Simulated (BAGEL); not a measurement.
**HF/6-31G(d) (density fitting with qzvpp-jkfit, spherical functions) run of AlH3O (AlH2(OH))**

What is the vertical ionisation energy of AlH3O (AlH2(OH)) at HF/6-31G* (density fitting with qzvpp-jkfit, spherical functions)? 

Program for the calculation: BAGEL 1.2.2.

5 further runs of the same task are left out: 4 that didn't finish, 1 set aside as unsound or not needed.

## (1) The structure to begin with

AlH3O: 5 atoms, total charge 0, spin state singlet. As SMILES, `[H][Al]([H])[OH]`. The shape comes from GFN2-xTB, which is rough for such elements, and wasn't checked as a minimum.

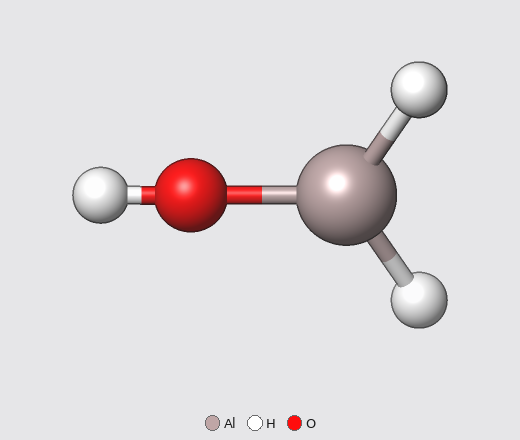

The structure, seen from a chosen angle (aluminium light grey, hydrogen white, oxygen red).

## (2) A single-point energy at HF/6-31G(d) (density fitting with qzvpp-jkfit, spherical functions)

The input, job.json:

```json
{ "bagel" : [

{
  "title" : "molecule",
  "basis" : "6-31gs.json",
  "df_basis" : "qzvpp-jkfit",
  "angstrom" : true,
  "geometry" : [
    { "atom" : "Al", "xyz" : [       0.271770,       0.451120,      -0.109270 ] },
    { "atom" : "H", "xyz" : [       1.798980,       0.417230,      -0.221380 ] },
    { "atom" : "H", "xyz" : [      -0.481020,       1.769010,      -0.311810 ] },
    { "atom" : "O", "xyz" : [      -0.555450,      -0.920030,       0.226660 ] },
    { "atom" : "H", "xyz" : [      -1.034280,      -1.717330,       0.415800 ] }
  ]
},

{
  "title" : "hf"
},

{
  "title" : "print",
  "file" : "orbitals.molden",
  "orbitals" : true
}

]}
```

The basis set 6-31G* is read from a file made from the Basis Set Exchange's data (not shown).

Started as:

```sh
BAGEL_NUM_THREADS=1 BAGEL job.json > job.out
```

The log of the run:

```text
* using 1 threads per process

  ===============================================================
  ===============================================================

  *** Geometry ***

  { "atom" : "Al", "xyz" : [      0.513571,      0.852493,     -0.206490 ] },
  { "atom" : "H", "xyz" : [      3.399580,      0.788450,     -0.418348 ] },
  { "atom" : "H", "xyz" : [     -0.908996,      3.342944,     -0.589236 ] },
  { "atom" : "O", "xyz" : [     -1.049648,     -1.738605,      0.428325 ] },
  { "atom" : "H", "xyz" : [     -1.954506,     -3.245283,      0.785748 ] },

  Number of auxiliary basis functions:      259

  Since a DF basis is specified, we compute 2- and 3-index integrals:
    o Being stored without compression. Storage requirement is 0.003 GB

  Number of basis functions:       38
  Number of electrons      :       24

    * METHOD: MOLECULE                             0.06

  *** RHF ***

  === Nuclear Repulsion ===
    53.3196485550

      * DIIS with orbital gradients will be used.

  === RHF iteration (6-31gs.json) ===
      0       -318.35149649          0.04089488           0.01
      1       -318.45406678          0.02814616           0.01
      2       -318.53167990          0.00190377           0.01
      3       -318.53231500          0.00028200           0.01
      4       -318.53232821          0.00004840           0.01
      5       -318.53232871          0.00000797           0.01
      6       -318.53232873          0.00000246           0.01
      7       -318.53232873          0.00000077           0.01
      8       -318.53232873          0.00000018           0.01
      9       -318.53232873          0.00000003           0.01
     10       -318.53232873          0.00000001           0.01
    * SCF iteration converged.

    * Permanent dipole moment:
           (    0.260762,     0.435280,    -0.101848) a.u.

    * METHOD: HF                                   0.11

    * METHOD: PRINT                                0.00

  ===============================================================
```

It took 0.3 s on 1 thread of Arm Neoverse V1, shared host.

## (3) The doublet cation at the same level

The input, hf.json:

```json
{ "bagel": [

{
  "title": "molecule",
  "basis": "6-31gs.json",
  "df_basis": "qzvpp-jkfit",
  "angstrom": "true",
  "geometry": [
    { "atom": "Al", "xyz": [       0.271770,       0.451120,      -0.109270 ] },
    { "atom": "H", "xyz": [       1.798980,       0.417230,      -0.221380 ] },
    { "atom": "H", "xyz": [      -0.481020,       1.769010,      -0.311810 ] },
    { "atom": "O", "xyz": [      -0.555450,      -0.920030,       0.226660 ] },
    { "atom": "H", "xyz": [      -1.034280,      -1.717330,       0.415800 ] }
  ]
},

{
  "title": "uhf",
  "charge": 1,
  "nopen": 1
},

{
  "title": "print",
  "file": "orbitals.molden",
  "orbitals": "true"
}

]}
```

The basis set 6-31G* is read from a file made from the Basis Set Exchange's data (not shown).

Started as:

```sh
BAGEL_NUM_THREADS=1 BAGEL hf.json > hf.out
```

The log of the run:

```text
* using 1 threads per process

  ===============================================================
  ===============================================================

  *** Geometry ***

  { "atom" : "Al", "xyz" : [      0.513571,      0.852493,     -0.206490 ] },
  { "atom" : "H", "xyz" : [      3.399580,      0.788450,     -0.418348 ] },
  { "atom" : "H", "xyz" : [     -0.908996,      3.342944,     -0.589236 ] },
  { "atom" : "O", "xyz" : [     -1.049648,     -1.738605,      0.428325 ] },
  { "atom" : "H", "xyz" : [     -1.954506,     -3.245283,      0.785748 ] },

  Number of auxiliary basis functions:      259

  Since a DF basis is specified, we compute 2- and 3-index integrals:
    o Being stored without compression. Storage requirement is 0.003 GB

  Number of basis functions:       38
  Number of electrons      :       24

    * METHOD: MOLECULE                             0.05

  *** Open-shell HF ***

  === Nuclear Repulsion ===
    53.3196485550

      * DIIS with orbital gradients will be used.

  === UHF iteration (6-31gs.json) ===
      0       -317.93397456          0.08333812           0.01
      1       -318.00823013          0.07610857           0.01
      2       -318.06809402          0.05736613           0.01
      3       -318.15061080          0.00214827           0.01
      4       -318.15187138          0.00088242           0.01
      5       -318.15226180          0.00059599           0.01
      6       -318.15243966          0.00043498           0.01
      7       -318.15255371          0.00026055           0.01
      8       -318.15262986          0.00010998           0.01
      9       -318.15264274          0.00006686           0.01
     10       -318.15264685          0.00002670           0.01
     11       -318.15264914          0.00000502           0.01
     12       -318.15264950          0.00000237           0.01
     13       -318.15264958          0.00000153           0.01
     14       -318.15264960          0.00000076           0.01
     15       -318.15264960          0.00000024           0.01
     16       -318.15264960          0.00000012           0.01
     17       -318.15264960          0.00000007           0.01
     18       -318.15264960          0.00000005           0.01
     19       -318.15264960          0.00000003           0.01
     20       -318.15264960          0.00000002           0.01
     21       -318.15264960          0.00000001           0.01
     22       -318.15264960          0.00000001           0.01
    * SCF iteration converged.

    * S^2 (UHF) is 0.8212

    * Permanent dipole moment:
           (   -0.596304,    -0.982412,     0.245491) a.u.

    * METHOD: UHF                                  0.31

    * METHOD: PRINT                                0.00

  ===============================================================
```

Wall time 0.48 s (1 thread of Arm Neoverse V1, shared host).

## (4) Results

At HF/6-31G* (density fitting with qzvpp-jkfit, spherical functions):

```
                                          quantity          value
                       singlet AlH3O: total energy  -318.53233 Eh
                      singlet AlH3O: dipole moment         1.32 D
                        singlet AlH3O: HOMO energy      -11.21 eV
                        singlet AlH3O: LUMO energy        2.01 eV
                      singlet AlH3O: HOMO–LUMO gap       13.22 eV
                      doublet cation: total energy  -318.15265 Eh
                              doublet cation: ⟨S²⟩          0.821
vertical ionisation energy (to the doublet cation)      10.332 eV
```

What this shows: Removing an electron at fixed nuclei costs 10.33 eV (238 kcal/mol). −ε(HOMO) before ionisation, 11.21 eV, is 0.88 eV above this ionisation energy.
